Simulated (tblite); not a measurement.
# Geometry relaxation of CH10N2OSi2 (part 1 of 2)

CH10N2OSi2, computed with GFN2-xTB geometry optimisation, gas phase (tblite 0.8.0).

It belongs to a series of runs on one base structure; here: constitutional isomer.

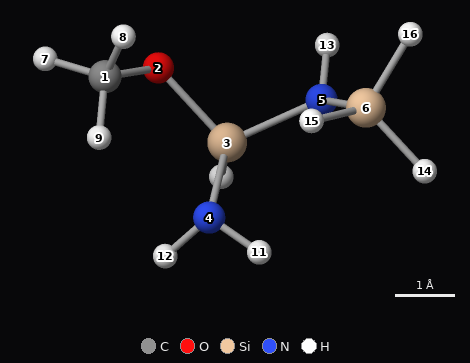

**Figure 1.** The input geometry (ball-and-stick view, seen on its broad side; atoms are numbered from 1 in the order of the input). Bond lengths as drawn: C–H 1.10 to 1.13 Å, C–O 1.38 Å, H–N 1.04 to 1.06 Å, H–Si 1.46 to 1.48 Å, N–Si 1.76 to 1.77 Å and O–Si 1.72 Å.

### The input
```
{"job": {"kind": "relax", "xc": "GFN2-xTB", "basis": "xTB"}, "charge": 0, "multiplicity": 1}
C     -2.327300     0.370100     0.569300
O     -1.611600     0.294400    -0.609800
Si    -0.177700    -0.650000    -0.462300
N     -0.015000    -1.419600     1.124000
N      1.196300     0.363000    -0.900700
Si     2.135900     0.977300     0.451100
H     -3.422300     0.306200     0.310500
H     -2.102300     1.353000     1.035700
H     -2.120800    -0.446600     1.282300
H     -0.283900    -1.703200    -1.496400
H      0.965200    -1.740400     1.282000
H     -0.611400    -2.294400     1.152900
H      1.003500     1.060900    -1.641100
H      3.359400     0.178000     0.582400
H      1.429600     1.010700     1.728200
H      2.574800     2.349500     0.115500
```

The first line tells a small driver script what to run in tblite; the rest is the geometry in Å.

Run on 1 CPU thread, shared host.

Launch command:
```bash
OMP_NUM_THREADS=1 python <driver script> task.json out
```

### Log
```
step      E/eV     max force
  0    -562.99166    2.781
  1    -563.22249    1.579
  2    -563.33483    1.109
  3    -563.39295    0.667
  4    -563.43223    0.575
  5    -563.45493    0.549
  6    -563.49827    0.394
  7    -563.51267    0.304
  8    -563.52353    0.268
  9    -563.53122    0.295
 10    -563.54210    0.307
 11    -563.55494    0.340
 12    -563.57038    0.315
 13    -563.58574    0.262
 14    -563.59785    0.238
 15    -563.60597    0.215
 16    -563.61292    0.204
 17    -563.61999    0.281
 18    -563.62742    0.299
 19    -563.63433    0.203
 20    -563.63970    0.154
 21    -563.64375    0.139
 22    -563.64741    0.147
 23    -563.65164    0.188
 24    -563.65571    0.177
 25    -563.65810    0.118
 26    -563.65920    0.167
 27    -563.66031    0.099
 28    -563.66223    0.121
 29    -563.66423    0.133
 30    -563.66550    0.105
 31    -563.66621    0.056
 32    -563.66673    0.057
 33    -563.66739    0.089
 34    -563.66819    0.104
 35    -563.66903    0.075
 36    -563.66992    0.090
 37    -563.67099    0.089
 38    -563.67227    0.131
 39    -563.67354    0.121
 40    -563.67453    0.080
 41    -563.67537    0.097
 42    -563.67641    0.106
 43    -563.67764    0.119
 44    -563.67875    0.075
 45    -563.67954    0.073
 46    -563.68031    0.101
 47    -563.68122    0.140
 48    -563.68222    0.141
 49    -563.68315    0.075
 50    -563.68403    0.091
 51    -563.68512    0.096
 52    -563.68669    0.096
 53    -563.68823    0.062
 54    -563.68907    0.125
 55    -563.68956    0.059
 56    -563.69026    0.049
 57    -563.69098    0.090
 58    -563.69135    0.044
 59    -563.69173    0.029
 60    -563.69203    0.051
 61    -563.69232    0.056
 62    -563.69266    0.049
 63    -563.69289    0.038
 64    -563.69304    0.036
 65    -563.69329    0.056
 66    -563.69369    0.059
 67    -563.69411    0.055
 68    -563.69441    0.036
 69    -563.69459    0.027
 70    -563.69481    0.050
 71    -563.69513    0.054
 72    -563.69548    0.060
 73    -563.69573    0.046
 74    -563.69589    0.041
 75    -563.69605    0.041
 76    -563.69626    0.037
 77    -563.69644    0.035
 78    -563.69652    0.024
 79    -563.69656    0.021
 80    -563.69661    0.014
 81    -563.69667    0.018
 82    -563.69674    0.018
 83    -563.69678    0.013
 84    -563.69680    0.011
 85    -563.69682    0.010
 86    -563.69684    0.011
 87    -563.69686    0.012
 88    -563.69688    0.008
```

### Trajectory as extended XYZ (Å, eV, eV/Å), 14 of the 89 frames kept, from step=0 to step=88
```
16
Properties=species:S:1:pos:R:3:forces:R:3 step=0 energy=-562.99166
C    -2.3273    0.3701    0.5693   -1.5220   0.5140   0.4820
O    -1.6116    0.2944   -0.6098    2.1620  -1.7100   0.3710
Si   -0.1777   -0.6500   -0.4623   -0.6370   0.5700  -1.0660
N    -0.0150   -1.4196    1.1240    0.2260  -1.2830  -0.7480
N     1.1963    0.3630   -0.9007   -0.4840   0.4040   0.5120
Si    2.1359    0.9773    0.4511    0.2790   0.4650  -0.5120
H    -3.4223    0.3062    0.3105    0.7970   0.2440   0.2560
H    -2.1023    1.3530    1.0357   -0.3470  -0.5240   0.0280
H    -2.1208   -0.4466    1.2823    0.0070   0.4730  -0.2530
H    -0.2839   -1.7032   -1.4964   -0.0510   0.3010   0.0930
H     0.9652   -1.7404    1.2820   -1.1560   0.4160  -0.0690
H    -0.6114   -2.2944    1.1529    0.9080   1.3500   0.1160
H     1.0035    1.0609   -1.6411    0.1100  -0.8490   0.7820
H     3.3594    0.1780    0.5824   -0.1090  -0.1920  -0.0350
H     1.4296    1.0107    1.7282   -0.0310  -0.0060   0.0520
H     2.5748    2.3495    0.1155   -0.1520  -0.1730  -0.0100
16
Properties=species:S:1:pos:R:3:forces:R:3 step=7 energy=-563.51267
C    -2.3577    0.3724    0.5952   -0.1710   0.0330   0.0550
O    -1.5451    0.1659   -0.5232   -0.0210  -0.0920  -0.0880
Si   -0.1604   -0.6971   -0.5469   -0.2180   0.0600   0.0900
N     0.0145   -1.4402    1.0010    0.0150  -0.1220   0.1020
N     1.1617    0.3930   -0.7756   -0.0660  -0.0910  -0.1010
Si    2.1829    1.0218    0.4677    0.0040   0.0610  -0.1860
H    -3.4067    0.3458    0.2733    0.1630  -0.0660   0.0710
H    -2.1577    1.3502    1.0513    0.0450  -0.1000  -0.1310
H    -2.1596   -0.4035    1.3374   -0.1950   0.1120   0.0490
H    -0.2967   -1.6938   -1.6030    0.0340   0.1650  -0.2030
H     0.9432   -1.6890    1.2907    0.0960  -0.0240   0.0150
H    -0.5992   -2.2232    1.1700    0.0390   0.0150   0.0480
H     1.0155    0.9708   -1.5861    0.1500   0.0230  -0.0060
H     3.3431    0.1323    0.5677    0.0880  -0.0260   0.0130
H     1.4496    1.0207    1.7207    0.0040   0.0870   0.2910
H     2.5650    2.3830    0.0834    0.0340  -0.0340  -0.0190
16
Properties=species:S:1:pos:R:3:forces:R:3 step=14 energy=-563.59785
C    -2.4038    0.3643    0.6025   -0.1930   0.0260   0.0680
O    -1.6166    0.0371   -0.4991   -0.0770  -0.1560  -0.0950
Si   -0.1865   -0.7291   -0.5551    0.0000   0.1730   0.0530
N     0.0545   -1.4820    0.9715    0.0140  -0.1130   0.1380
N     1.1342    0.3730   -0.7343    0.1080   0.1690   0.0600
Si    2.1758    1.0189    0.4788    0.1950   0.1330   0.0280
H    -3.4442    0.3381    0.2704   -0.0390   0.1630   0.0540
H    -2.1457    1.3579    0.9823   -0.0690  -0.0080  -0.1080
H    -2.2932   -0.3446    1.4258    0.1370  -0.0610  -0.0600
H    -0.2832   -1.5258   -1.7697   -0.0370  -0.0350  -0.0120
H     0.9846   -1.6922    1.2867    0.0800  -0.0390  -0.0960
H    -0.5707   -2.2242    1.2385   -0.0140  -0.0270  -0.0200
H     1.1106    0.9162   -1.5810   -0.0630  -0.1010  -0.0430
H     3.3487    0.1344    0.5637    0.0140   0.0000   0.0330
H     1.5454    1.1001    1.7985   -0.0210   0.0060  -0.0110
H     2.5826    2.3669    0.0441   -0.0370  -0.1300   0.0090
16
Properties=species:S:1:pos:R:3:forces:R:3 step=20 energy=-563.63970
C    -2.4492    0.3555    0.5950    0.0320   0.0150  -0.0310
O    -1.6967   -0.0759   -0.5004   -0.0150   0.0150  -0.0460
Si   -0.1981   -0.7049   -0.5289   -0.0110  -0.0770  -0.0600
N     0.0797   -1.5091    0.9711    0.0140   0.0410  -0.0170
N     1.1221    0.4085   -0.6887   -0.1220   0.0470   0.0810
Si    2.2122    1.0308    0.4990   -0.0460  -0.0020   0.0000
H    -3.4978    0.3869    0.2971   -0.0420  -0.1000  -0.0100
H    -2.1567    1.3592    0.9080    0.1210   0.0420  -0.0050
H    -2.3124   -0.3287    1.4329   -0.0950   0.0420   0.0710
H    -0.2865   -1.4329   -1.7958   -0.0100  -0.0200   0.1110
H     1.0239   -1.7261    1.2408   -0.0170  -0.0610  -0.0610
H    -0.5501   -2.2416    1.2585    0.0570   0.0290  -0.0620
H     1.1404    0.8604   -1.5900    0.0480  -0.0200   0.1260
H     3.3764    0.1299    0.5828   -0.0290   0.0420   0.0270
H     1.5847    1.1398    1.8255    0.0420  -0.0260  -0.1290
H     2.6003    2.3571    0.0168    0.0750   0.0330   0.0050
16
Properties=species:S:1:pos:R:3:forces:R:3 step=27 energy=-563.66031
C    -2.4664    0.3566    0.5876    0.0290  -0.0090  -0.0070
O    -1.7384   -0.1292   -0.5019    0.0300  -0.0350   0.0360
Si   -0.2172   -0.7001   -0.5186    0.0350  -0.0650  -0.0280
N     0.0982   -1.5117    0.9695   -0.0120  -0.0070  -0.0290
N     1.0712    0.4541   -0.6334   -0.0380   0.0300  -0.0480
Si    2.2287    1.0470    0.4997   -0.0760  -0.0240   0.0590
H    -3.5193    0.3877    0.3042   -0.0100   0.0330  -0.0240
H    -2.1287    1.3584    0.8600   -0.0180   0.0330  -0.0050
H    -2.3458   -0.2983    1.4520   -0.0070   0.0140   0.0420
H    -0.2944   -1.4250   -1.7853    0.0170  -0.0150   0.0540
H     1.0470   -1.7649    1.1883   -0.0280  -0.0230  -0.0360
H    -0.5327   -2.2470    1.2437    0.0140  -0.0210   0.0120
H     1.1663    0.8307   -1.5607   -0.0040   0.0410  -0.0420
H     3.3834    0.1397    0.5991    0.0240  -0.0020  -0.0320
H     1.6007    1.1492    1.8135   -0.0160   0.0260   0.0650
H     2.6399    2.3616    0.0058    0.0590   0.0230  -0.0170
16
Properties=species:S:1:pos:R:3:forces:R:3 step=34 energy=-563.66819
C    -2.4667    0.3608    0.5872   -0.0290   0.0110  -0.0050
O    -1.7464   -0.1694   -0.4862    0.0100   0.0210   0.0320
Si   -0.2140   -0.7054   -0.5182   -0.0060  -0.0070   0.0560
N     0.1098   -1.5271    0.9617    0.0330  -0.0110   0.0010
N     1.0392    0.4910   -0.6240   -0.0020  -0.0370   0.0600
Si    2.2126    1.0563    0.5101    0.0110  -0.0260   0.0100
H    -3.5168    0.4010    0.2945   -0.0310   0.0160  -0.0100
H    -2.1234    1.3682    0.8333    0.0310   0.0020  -0.0300
H    -2.3662   -0.2665    1.4757    0.0260   0.0050  -0.0080
H    -0.2861   -1.4465   -1.7705    0.0200  -0.0100  -0.0380
H     1.0577   -1.8019    1.1512    0.0350  -0.0270   0.0100
H    -0.5230   -2.2593    1.2396   -0.0110  -0.0110   0.0010
H     1.1676    0.8400   -1.5570   -0.0300   0.0560  -0.0820
H     3.3725    0.1503    0.5889   -0.0240  -0.0400   0.0000
H     1.5995    1.1664    1.8313   -0.0160   0.0190   0.0080
H     2.6763    2.3509    0.0060   -0.0180   0.0410  -0.0060
16
Properties=species:S:1:pos:R:3:forces:R:3 step=41 energy=-563.67537
C    -2.4695    0.3805    0.5817    0.0660  -0.0240  -0.0230
O    -1.7440   -0.2018   -0.4628   -0.0030  -0.0270  -0.0160
Si   -0.2044   -0.7203   -0.5045    0.0010   0.0300   0.0280
N     0.1518   -1.5639    0.9556   -0.0170   0.0190   0.0170
N     1.0159    0.5087   -0.6178    0.0050  -0.0060   0.0450
Si    2.1966    1.0634    0.5137    0.0160  -0.0210   0.0040
H    -3.5207    0.4263    0.2818    0.0970   0.0090   0.0010
H    -2.1023    1.3890    0.7891   -0.0320  -0.0100  -0.0140
H    -2.3785   -0.2166    1.4923   -0.0150   0.0230   0.0010
H    -0.2550   -1.4636   -1.7575   -0.0360   0.0130  -0.0310
H     1.0927   -1.8748    1.1281   -0.0120   0.0150  -0.0350
H    -0.5046   -2.2737    1.2363    0.0080  -0.0390   0.0400
H     1.1173    0.8817   -1.5461   -0.0410   0.0340  -0.0230
H     3.3258    0.1186    0.5810   -0.0060   0.0020   0.0280
H     1.5888    1.2004    1.8369   -0.0020  -0.0010  -0.0090
H     2.6824    2.3551    0.0156   -0.0280  -0.0150  -0.0130
16
Properties=species:S:1:pos:R:3:forces:R:3 step=47 energy=-563.68122
C    -2.4534    0.3920    0.5710   -0.0160   0.0220   0.0040
O    -1.7420   -0.2453   -0.4477   -0.0020  -0.0060   0.0240
Si   -0.1952   -0.7350   -0.4876   -0.0010  -0.0090  -0.0720
N     0.1776   -1.5916    0.9624    0.0140  -0.0180  -0.0140
N     0.9938    0.5245   -0.6055   -0.0070  -0.0080  -0.0540
Si    2.1882    1.0621    0.5199   -0.0420   0.0340  -0.0300
H    -3.4981    0.4480    0.2622   -0.0420  -0.0040  -0.0170
H    -2.0784    1.4049    0.7363    0.0440  -0.0140   0.0030
H    -2.3877   -0.1652    1.5090    0.0400   0.0130  -0.0260
H    -0.2489   -1.4574   -1.7557   -0.0140   0.0000   0.0140
H     1.1178   -1.9283    1.0854   -0.0020   0.0290   0.0060
H    -0.4770   -2.3010    1.2542    0.0200   0.0280  -0.0060
H     1.0502    0.9313   -1.5273   -0.0280  -0.0230   0.1350
H     3.2901    0.0894    0.5949    0.0220   0.0150   0.0220
H     1.5813    1.2299    1.8395    0.0020  -0.0150   0.0250
H     2.6743    2.3506    0.0125    0.0100  -0.0430  -0.0150
```

Cost: the GFN2-xTB geometry optimisation behind this (16 atoms in its input) took 0.44 s (wall time) on one thread of Arm Neoverse V2, with a peak memory of 0.18 GiB. The machine was shared with other jobs, which can slow a run.
